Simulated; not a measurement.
**Molecular dynamics, with input and output: C2H10OSi2 (part 1 of 3)**

System: C2H10OSi2.
Method: RKS LDA/STO-3G.

It belongs to a series of runs on one base structure; here: dynamics from the highest image of the converged band.

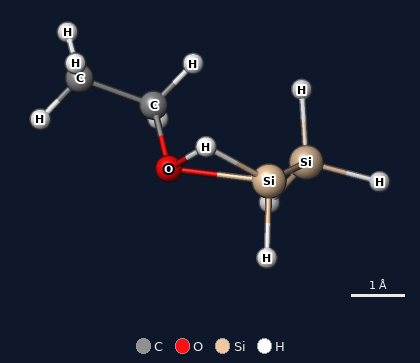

*The structure as given in the input (ball-and-stick view, seen at a tilt).*

Input:
```yaml
crystal:
  periodic: [false, false, false]
  atoms:
    - { symbol: C, position_ang: [-2.171813, -0.736367, -0.944269] }
    - { symbol: C, position_ang: [-0.86573, -0.3317, -0.238504] }
    - { symbol: O, position_ang: [0.188304, -0.076989, -1.23895] }
    - { symbol: Si, position_ang: [1.902679, -0.197206, -0.357383] }
    - { symbol: Si, position_ang: [1.65588, 0.955131, 1.577062] }
    - { symbol: H, position_ang: [-2.033143, -1.67347, -1.506499] }
    - { symbol: H, position_ang: [-2.966692, -0.888411, -0.196247] }
    - { symbol: H, position_ang: [-2.491041, 0.051833, -1.644143] }
    - { symbol: H, position_ang: [-0.543753, -1.130044, 0.471437] }
    - { symbol: H, position_ang: [-1.012166, 0.600393, 0.354414] }
    - { symbol: H, position_ang: [0.881585, -1.122538, -1.225376] }
    - { symbol: H, position_ang: [2.563417, 0.818063, -1.193259] }
    - { symbol: H, position_ang: [1.111445, 2.294028, 1.42014] }
    - { symbol: H, position_ang: [0.80731, 0.277597, 2.539395] }
    - { symbol: H, position_ang: [2.951718, 1.108981, 2.211384] }
basis:
  gaussian: { orbitals: STO-3G }
hamiltonian:
  xc: lda
md:
  timestep: 0.5
  n_steps: 200
  ensemble: nve
  temperature: 300.0
  initial_velocities: maxwell_boltzmann
  seed: 7683
```

Launched with:
```bash
dft run input.yaml --threads 1 --pin off --max-ram 2048MiB --backend cpu --events-out ev --progress --plain --runs-dir out
```

Output:
```
Engine: dft, aarch64-unknown-linux-gnu
Functional definition: SPW92
  exchange = slater_x
  correlation = pw_c
608 factors; integrals over basis functions are off by at most 1.6e-5 eV
mean field evaluation 1: about -19697.5877 eV, gradient 1.8e1 eV
mean field evaluation 2: about -19697.3246 eV, gradient 2.1e1 eV
mean field evaluation 4: about -19698.6431 eV, gradient 2.4e0 eV
mean field evaluation 8: about -19698.5373 eV, gradient 8.3e-2 eV
mean field -19698.53735397 eV, -723.9078956101 hartree, gradient 3.6e-5 eV, S^2 0.000000; 0 other end points of the search recorded, 0 dependent functions left out
the calculation of the forces begins
reference -19698.53737953 eV, -723.9078965497 hartree; 29, 29 occupied and 14, 14 virtual orbitals, 608 factors
md step     0: t =     0.00 fs  T =   300.0 K  F+E_penalty+E_count = -19698.53735397 eV  E_kin = 0.504114 eV  conserved = -19698.03323997 eV  (23 SCF iters)
these checks for a lower state are left out or cut short: starts, cluster_reference, orbital_swaps, neighbouring_geometries, increment
608 factors; integrals over basis functions are off by at most 1.7e-5 eV
mean field evaluation 16: about -19698.6467 eV, gradient 8.7e-1 eV
mean field -19698.52123539 eV, -723.9073032634 hartree, gradient 2.0e-5 eV, S^2 0.000000; 0 other end points of the search recorded, 0 dependent functions left out
the calculation of the forces begins
reference -19698.52126098 eV, -723.9073042036 hartree; 29, 29 occupied and 14, 14 virtual orbitals, 608 factors
md step     1: t =     0.50 fs  T =   290.6 K  F+E_penalty+E_count = -19698.52123539 eV  E_kin = 0.488268 eV  conserved = -19698.03296692 eV  (27 SCF iters)
[... from here on the SCF iterations and repeated set-up lines of each step are left out, up to the last step ...]
md step     2: t =     1.00 fs  T =   264.9 K  F+E_penalty+E_count = -19698.47745791 eV  E_kin = 0.445202 eV  conserved = -19698.03225545 eV  (27 SCF iters)
md step     3: t =     1.50 fs  T =   229.7 K  F+E_penalty+E_count = -19698.41723177 eV  E_kin = 0.385907 eV  conserved = -19698.03132476 eV  (27 SCF iters)
md step     4: t =     2.00 fs  T =   193.3 K  F+E_penalty+E_count = -19698.35524984 eV  E_kin = 0.324812 eV  conserved = -19698.03043780 eV  (27 SCF iters)
md step     5: t =     2.50 fs  T =   164.1 K  F+E_penalty+E_count = -19698.30553082 eV  E_kin = 0.275696 eV  conserved = -19698.02983441 eV  (27 SCF iters)
md step     6: t =     3.00 fs  T =   147.5 K  F+E_penalty+E_count = -19698.27760216 eV  E_kin = 0.247927 eV  conserved = -19698.02967539 eV  (27 SCF iters)
md step     7: t =     3.50 fs  T =   145.2 K  F+E_penalty+E_count = -19698.27397958 eV  E_kin = 0.243987 eV  conserved = -19698.02999254 eV  (27 SCF iters)
md step     8: t =     4.00 fs  T =   154.1 K  F+E_penalty+E_count = -19698.28970170 eV  E_kin = 0.259030 eV  conserved = -19698.03067195 eV  (27 SCF iters)
md step     9: t =     4.50 fs  T =   168.2 K  F+E_penalty+E_count = -19698.31413647 eV  E_kin = 0.282650 eV  conserved = -19698.03148676 eV  (27 SCF iters)
md step    10: t =     5.00 fs  T =   180.0 K  F+E_penalty+E_count = -19698.33456490 eV  E_kin = 0.302403 eV  conserved = -19698.03216161 eV  (27 SCF iters)
md step    11: t =     5.50 fs  T =   183.3 K  F+E_penalty+E_count = -19698.34050864 eV  E_kin = 0.308053 eV  conserved = -19698.03245582 eV  (27 SCF iters)
md step    12: t =     6.00 fs  T =   175.7 K  F+E_penalty+E_count = -19698.32748890 eV  E_kin = 0.295245 eV  conserved = -19698.03224437 eV  (27 SCF iters)
md step    13: t =     6.50 fs  T =   159.1 K  F+E_penalty+E_count = -19698.29890222 eV  E_kin = 0.267313 eV  conserved = -19698.03158881 eV  (27 SCF iters)
md step    14: t =     7.00 fs  T =   139.4 K  F+E_penalty+E_count = -19698.26498889 eV  E_kin = 0.234243 eV  conserved = -19698.03074550 eV  (27 SCF iters)
md step    15: t =     7.50 fs  T =   124.2 K  F+E_penalty+E_count = -19698.23882043 eV  E_kin = 0.208746 eV  conserved = -19698.03007431 eV  (27 SCF iters)
md step    16: t =     8.00 fs  T =   119.6 K  F+E_penalty+E_count = -19698.23076666 eV  E_kin = 0.200906 eV  conserved = -19698.02986054 eV  (27 SCF iters)
md step    17: t =     8.50 fs  T =   127.4 K  F+E_penalty+E_count = -19698.24415423 eV  E_kin = 0.213999 eV  conserved = -19698.03015492 eV  (24 SCF iters)
md step    18: t =     9.00 fs  T =   145.0 K  F+E_penalty+E_count = -19698.27447503 eV  E_kin = 0.243718 eV  conserved = -19698.03075721 eV  (27 SCF iters)
md step    19: t =     9.50 fs  T =   167.2 K  F+E_penalty+E_count = -19698.31236195 eV  E_kin = 0.281002 eV  conserved = -19698.03136039 eV  (27 SCF iters)
md step    20: t =    10.00 fs  T =   188.4 K  F+E_penalty+E_count = -19698.34824527 eV  E_kin = 0.316515 eV  conserved = -19698.03173076 eV  (27 SCF iters)
md step    21: t =    10.50 fs  T =   204.8 K  F+E_penalty+E_count = -19698.37601093 eV  E_kin = 0.344210 eV  conserved = -19698.03180053 eV  (27 SCF iters)
md step    22: t =    11.00 fs  T =   215.8 K  F+E_penalty+E_count = -19698.39419905 eV  E_kin = 0.362553 eV  conserved = -19698.03164637 eV  (27 SCF iters)
md step    23: t =    11.50 fs  T =   222.3 K  F+E_penalty+E_count = -19698.40496427 eV  E_kin = 0.373556 eV  conserved = -19698.03140875 eV  (27 SCF iters)
md step    24: t =    12.00 fs  T =   226.6 K  F+E_penalty+E_count = -19698.41197274 eV  E_kin = 0.380760 eV  conserved = -19698.03121238 eV  (27 SCF iters)
md step    25: t =    12.50 fs  T =   230.5 K  F+E_penalty+E_count = -19698.41843940 eV  E_kin = 0.387315 eV  conserved = -19698.03112462 eV  (27 SCF iters)
md step    26: t =    13.00 fs  T =   235.0 K  F+E_penalty+E_count = -19698.42600391 eV  E_kin = 0.394854 eV  conserved = -19698.03114992 eV  (27 SCF iters)
md step    27: t =    13.50 fs  T =   240.0 K  F+E_penalty+E_count = -19698.43457696 eV  E_kin = 0.403328 eV  conserved = -19698.03124872 eV  (27 SCF iters)
md step    28: t =    14.00 fs  T =   244.9 K  F+E_penalty+E_count = -19698.44288756 eV  E_kin = 0.411519 eV  conserved = -19698.03136865 eV  (26 SCF iters)
md step    29: t =    14.50 fs  T =   248.6 K  F+E_penalty+E_count = -19698.44928644 eV  E_kin = 0.417820 eV  conserved = -19698.03146649 eV  (27 SCF iters)
md step    30: t =    15.00 fs  T =   250.5 K  F+E_penalty+E_count = -19698.45245346 eV  E_kin = 0.420940 eV  conserved = -19698.03151358 eV  (27 SCF iters)
md step    31: t =    15.50 fs  T =   250.2 K  F+E_penalty+E_count = -19698.45190920 eV  E_kin = 0.420424 eV  conserved = -19698.03148556 eV  (27 SCF iters)
md step    32: t =    16.00 fs  T =   248.2 K  F+E_penalty+E_count = -19698.44844409 eV  E_kin = 0.417088 eV  conserved = -19698.03135588 eV  (27 SCF iters)
md step    33: t =    16.50 fs  T =   246.0 K  F+E_penalty+E_count = -19698.44447645 eV  E_kin = 0.413351 eV  conserved = -19698.03112583 eV  (27 SCF iters)
md step    34: t =    17.00 fs  T =   245.8 K  F+E_penalty+E_count = -19698.44390121 eV  E_kin = 0.413031 eV  conserved = -19698.03087054 eV  (27 SCF iters)
md step    35: t =    17.50 fs  T =   250.0 K  F+E_penalty+E_count = -19698.45080671 eV  E_kin = 0.420063 eV  conserved = -19698.03074386 eV  (24 SCF iters)
md step    36: t =    18.00 fs  T =   259.6 K  F+E_penalty+E_count = -19698.46710968 eV  E_kin = 0.436220 eV  conserved = -19698.03088965 eV  (27 SCF iters)
md step    37: t =    18.50 fs  T =   273.2 K  F+E_penalty+E_count = -19698.49044459 eV  E_kin = 0.459127 eV  conserved = -19698.03131736 eV  (27 SCF iters)
md step    38: t =    19.00 fs  T =   287.0 K  F+E_penalty+E_count = -19698.51410642 eV  E_kin = 0.482247 eV  conserved = -19698.03185914 eV  (27 SCF iters)
md step    39: t =    19.50 fs  T =   296.0 K  F+E_penalty+E_count = -19698.52961685 eV  E_kin = 0.497354 eV  conserved = -19698.03226296 eV  (27 SCF iters)
md step    40: t =    20.00 fs  T =   296.5 K  F+E_penalty+E_count = -19698.53053440 eV  E_kin = 0.498185 eV  conserved = -19698.03234927 eV  (26 SCF iters)
md step    41: t =    20.50 fs  T =   287.5 K  F+E_penalty+E_count = -19698.51527295 eV  E_kin = 0.483185 eV  conserved = -19698.03208836 eV  (27 SCF iters)
md step    42: t =    21.00 fs  T =   271.4 K  F+E_penalty+E_count = -19698.48762192 eV  E_kin = 0.456031 eV  conserved = -19698.03159092 eV  (27 SCF iters)
md step    43: t =    21.50 fs  T =   252.4 K  F+E_penalty+E_count = -19698.45511725 eV  E_kin = 0.424087 eV  conserved = -19698.03103021 eV  (27 SCF iters)
md step    44: t =    22.00 fs  T =   235.6 K  F+E_penalty+E_count = -19698.42638191 eV  E_kin = 0.395817 eV  conserved = -19698.03056455 eV  (27 SCF iters)
md step    45: t =    22.50 fs  T =   225.1 K  F+E_penalty+E_count = -19698.40859265 eV  E_kin = 0.378290 eV  conserved = -19698.03030296 eV  (27 SCF iters)
md step    46: t =    23.00 fs  T =   223.4 K  F+E_penalty+E_count = -19698.40571860 eV  E_kin = 0.375424 eV  conserved = -19698.03029486 eV  (27 SCF iters)
md step    47: t =    23.50 fs  T =   230.4 K  F+E_penalty+E_count = -19698.41770425 eV  E_kin = 0.387165 eV  conserved = -19698.03053882 eV  (27 SCF iters)
md step    48: t =    24.00 fs  T =   243.7 K  F+E_penalty+E_count = -19698.44049754 eV  E_kin = 0.409505 eV  conserved = -19698.03099220 eV  (27 SCF iters)
md step    49: t =    24.50 fs  T =   259.0 K  F+E_penalty+E_count = -19698.46681497 eV  E_kin = 0.435252 eV  conserved = -19698.03156332 eV  (27 SCF iters)
md step    50: t =    25.00 fs  T =   271.1 K  F+E_penalty+E_count = -19698.48768028 eV  E_kin = 0.455569 eV  conserved = -19698.03211115 eV  (26 SCF iters)
md step    51: t =    25.50 fs  T =   275.1 K  F+E_penalty+E_count = -19698.49474004 eV  E_kin = 0.462286 eV  conserved = -19698.03245451 eV  (27 SCF iters)
md step    52: t =    26.00 fs  T =   268.2 K  F+E_penalty+E_count = -19698.48308408 eV  E_kin = 0.450654 eV  conserved = -19698.03243015 eV  (27 SCF iters)
md step    53: t =    26.50 fs  T =   250.9 K  F+E_penalty+E_count = -19698.45367070 eV  E_kin = 0.421689 eV  conserved = -19698.03198208 eV  (24 SCF iters)
md step    54: t =    27.00 fs  T =   227.8 K  F+E_penalty+E_count = -19698.41401259 eV  E_kin = 0.382777 eV  conserved = -19698.03123542 eV  (27 SCF iters)
md step    55: t =    27.50 fs  T =   205.7 K  F+E_penalty+E_count = -19698.37609204 eV  E_kin = 0.345610 eV  conserved = -19698.03048206 eV  (27 SCF iters)
md step    56: t =    28.00 fs  T =   191.5 K  F+E_penalty+E_count = -19698.35182068 eV  E_kin = 0.321771 eV  conserved = -19698.03004944 eV  (27 SCF iters)
md step    57: t =    28.50 fs  T =   189.2 K  F+E_penalty+E_count = -19698.34803991 eV  E_kin = 0.317916 eV  conserved = -19698.03012390 eV  (27 SCF iters)
md step    58: t =    29.00 fs  T =   198.2 K  F+E_penalty+E_count = -19698.36369007 eV  E_kin = 0.333040 eV  conserved = -19698.03064986 eV  (27 SCF iters)
md step    59: t =    29.50 fs  T =   213.8 K  F+E_penalty+E_count = -19698.39062044 eV  E_kin = 0.359242 eV  conserved = -19698.03137833 eV  (27 SCF iters)
md step    60: t =    30.00 fs  T =   229.3 K  F+E_penalty+E_count = -19698.41735383 eV  E_kin = 0.385341 eV  conserved = -19698.03201325 eV  (27 SCF iters)
md step    61: t =    30.50 fs  T =   238.8 K  F+E_penalty+E_count = -19698.43364717 eV  E_kin = 0.401298 eV  conserved = -19698.03234916 eV  (27 SCF iters)
md step    62: t =    31.00 fs  T =   238.9 K  F+E_penalty+E_count = -19698.43377108 eV  E_kin = 0.401449 eV  conserved = -19698.03232243 eV  (27 SCF iters)
md step    63: t =    31.50 fs  T =   229.5 K  F+E_penalty+E_count = -19698.41762084 eV  E_kin = 0.385628 eV  conserved = -19698.03199298 eV  (27 SCF iters)
md step    64: t =    32.00 fs  T =   213.3 K  F+E_penalty+E_count = -19698.38991308 eV  E_kin = 0.358426 eV  conserved = -19698.03148731 eV  (27 SCF iters)
md step    65: t =    32.50 fs  T =   194.8 K  F+E_penalty+E_count = -19698.35826510 eV  E_kin = 0.327313 eV  conserved = -19698.03095203 eV  (27 SCF iters)
md step    66: t =    33.00 fs  T =   178.7 K  F+E_penalty+E_count = -19698.33087761 eV  E_kin = 0.300352 eV  conserved = -19698.03052607 eV  (27 SCF iters)
md step    67: t =    33.50 fs  T =   169.0 K  F+E_penalty+E_count = -19698.31431805 eV  E_kin = 0.284001 eV  conserved = -19698.03031673 eV  (27 SCF iters)
md step    68: t =    34.00 fs  T =   167.5 K  F+E_penalty+E_count = -19698.31182159 eV  E_kin = 0.281450 eV  conserved = -19698.03037150 eV  (27 SCF iters)
md step    69: t =    34.50 fs  T =   173.7 K  F+E_penalty+E_count = -19698.32254342 eV  E_kin = 0.291885 eV  conserved = -19698.03065854 eV  (27 SCF iters)
md step    70: t =    35.00 fs  T =   185.1 K  F+E_penalty+E_count = -19698.34206949 eV  E_kin = 0.311002 eV  conserved = -19698.03106771 eV  (27 SCF iters)
md step    71: t =    35.50 fs  T =   198.0 K  F+E_penalty+E_count = -19698.36412987 eV  E_kin = 0.332681 eV  conserved = -19698.03144860 eV  (23 SCF iters)
md step    72: t =    36.00 fs  T =   209.0 K  F+E_penalty+E_count = -19698.38294126 eV  E_kin = 0.351274 eV  conserved = -19698.03166699 eV  (27 SCF iters)
md step    73: t =    36.50 fs  T =   216.4 K  F+E_penalty+E_count = -19698.39527762 eV  E_kin = 0.363618 eV  conserved = -19698.03165984 eV  (27 SCF iters)
md step    74: t =    37.00 fs  T =   220.1 K  F+E_penalty+E_count = -19698.40140323 eV  E_kin = 0.369934 eV  conserved = -19698.03146953 eV  (27 SCF iters)
md step    75: t =    37.50 fs  T =   222.1 K  F+E_penalty+E_count = -19698.40441558 eV  E_kin = 0.373194 eV  conserved = -19698.03122176 eV  (27 SCF iters)
md step    76: t =    38.00 fs  T =   224.5 K  F+E_penalty+E_count = -19698.40830354 eV  E_kin = 0.377241 eV  conserved = -19698.03106282 eV  (27 SCF iters)
md step    77: t =    38.50 fs  T =   228.9 K  F+E_penalty+E_count = -19698.41570495 eV  E_kin = 0.384626 eV  conserved = -19698.03107918 eV  (27 SCF iters)
md step    78: t =    39.00 fs  T =   235.3 K  F+E_penalty+E_count = -19698.42657540 eV  E_kin = 0.395325 eV  conserved = -19698.03125085 eV  (27 SCF iters)
md step    79: t =    39.50 fs  T =   242.2 K  F+E_penalty+E_count = -19698.43845077 eV  E_kin = 0.406979 eV  conserved = -19698.03147219 eV  (27 SCF iters)
md step    80: t =    40.00 fs  T =   247.8 K  F+E_penalty+E_count = -19698.44800889 eV  E_kin = 0.416385 eV  conserved = -19698.03162368 eV  (27 SCF iters)
md step    81: t =    40.50 fs  T =   250.7 K  F+E_penalty+E_count = -19698.45290389 eV  E_kin = 0.421269 eV  conserved = -19698.03163449 eV  (27 SCF iters)
md step    82: t =    41.00 fs  T =   250.8 K  F+E_penalty+E_count = -19698.45287432 eV  E_kin = 0.421363 eV  conserved = -19698.03151176 eV  (27 SCF iters)
md step    83: t =    41.50 fs  T =   249.0 K  F+E_penalty+E_count = -19698.44969551 eV  E_kin = 0.418377 eV  conserved = -19698.03131884 eV  (27 SCF iters)
md step    84: t =    42.00 fs  T =   247.0 K  F+E_penalty+E_count = -19698.44624787 eV  E_kin = 0.415112 eV  conserved = -19698.03113625 eV  (27 SCF iters)
md step    85: t =    42.50 fs  T =   246.5 K  F+E_penalty+E_count = -19698.44528251 eV  E_kin = 0.414255 eV  conserved = -19698.03102771 eV  (27 SCF iters)
md step    86: t =    43.00 fs  T =   248.4 K  F+E_penalty+E_count = -19698.44840411 eV  E_kin = 0.417377 eV  conserved = -19698.03102676 eV  (27 SCF iters)
md step    87: t =    43.50 fs  T =   252.6 K  F+E_penalty+E_count = -19698.45554432 eV  E_kin = 0.424418 eV  conserved = -19698.03112617 eV  (27 SCF iters)
md step    88: t =    44.00 fs  T =   258.1 K  F+E_penalty+E_count = -19698.46503497 eV  E_kin = 0.433743 eV  conserved = -19698.03129166 eV  (27 SCF iters)
md step    89: t =    44.50 fs  T =   263.5 K  F+E_penalty+E_count = -19698.47417372 eV  E_kin = 0.442704 eV  conserved = -19698.03147010 eV  (24 SCF iters)
md step    90: t =    45.00 fs  T =   266.9 K  F+E_penalty+E_count = -19698.48009329 eV  E_kin = 0.448489 eV  conserved = -19698.03160461 eV  (27 SCF iters)
md step    91: t =    45.50 fs  T =   267.2 K  F+E_penalty+E_count = -19698.48068120 eV  E_kin = 0.449033 eV  conserved = -19698.03164797 eV  (27 SCF iters)
md step    92: t =    46.00 fs  T =   264.1 K  F+E_penalty+E_count = -19698.47533612 eV  E_kin = 0.443763 eV  conserved = -19698.03157349 eV  (27 SCF iters)
md step    93: t =    46.50 fs  T =   258.3 K  F+E_penalty+E_count = -19698.46538462 eV  E_kin = 0.434001 eV  conserved = -19698.03138335 eV  (27 SCF iters)
md step    94: t =    47.00 fs  T =   251.7 K  F+E_penalty+E_count = -19698.45399953 eV  E_kin = 0.422881 eV  conserved = -19698.03111888 eV  (27 SCF iters)
md step    95: t =    47.50 fs  T =   246.8 K  F+E_penalty+E_count = -19698.44549953 eV  E_kin = 0.414643 eV  conserved = -19698.03085700 eV  (27 SCF iters)
md step    96: t =    48.00 fs  T =   246.0 K  F+E_penalty+E_count = -19698.44410762 eV  E_kin = 0.413418 eV  conserved = -19698.03068930 eV  (27 SCF iters)
md step    97: t =    48.50 fs  T =   251.0 K  F+E_penalty+E_count = -19698.45251042 eV  E_kin = 0.421823 eV  conserved = -19698.03068748 eV  (27 SCF iters)
md step    98: t =    49.00 fs  T =   261.8 K  F+E_penalty+E_count = -19698.47072074 eV  E_kin = 0.439841 eV  conserved = -19698.03088016 eV  (26 SCF iters)
md step    99: t =    49.50 fs  T =   276.4 K  F+E_penalty+E_count = -19698.49564796 eV  E_kin = 0.464411 eV  conserved = -19698.03123692 eV  (27 SCF iters)
md step   100: t =    50.00 fs  T =   291.6 K  F+E_penalty+E_count = -19698.52161533 eV  E_kin = 0.489952 eV  conserved = -19698.03166292 eV  (27 SCF iters)
md step   101: t =    50.50 fs  T =   303.4 K  F+E_penalty+E_count = -19698.54186527 eV  E_kin = 0.509845 eV  conserved = -19698.03202066 eV  (27 SCF iters)
md step   102: t =    51.00 fs  T =   308.6 K  F+E_penalty+E_count = -19698.55072196 eV  E_kin = 0.518545 eV  conserved = -19698.03217740 eV  (27 SCF iters)
md step   103: t =    51.50 fs  T =   305.6 K  F+E_penalty+E_count = -19698.54564833 eV  E_kin = 0.513583 eV  conserved = -19698.03206581 eV  (27 SCF iters)
md step   104: t =    52.00 fs  T =   295.5 K  F+E_penalty+E_count = -19698.52829424 eV  E_kin = 0.496579 eV  conserved = -19698.03171480 eV  (27 SCF iters)
md step   105: t =    52.50 fs  T =   281.4 K  F+E_penalty+E_count = -19698.50406111 eV  E_kin = 0.472824 eV  conserved = -19698.03123685 eV  (27 SCF iters)
md step   106: t =    53.00 fs  T =   267.5 K  F+E_penalty+E_count = -19698.48036187 eV  E_kin = 0.449576 eV  conserved = -19698.03078557 eV  (27 SCF iters)
md step   107: t =    53.50 fs  T =   258.1 K  F+E_penalty+E_count = -19698.46421919 eV  E_kin = 0.433712 eV  conserved = -19698.03050688 eV  (24 SCF iters)
```

The LDA/STO-3G dynamics run behind this (15 atoms in its input) took 6.5 min (wall time) on one thread of Arm Neoverse V2, with a peak memory of 0.098 GiB. The host was shared with other jobs. The program was a development build.
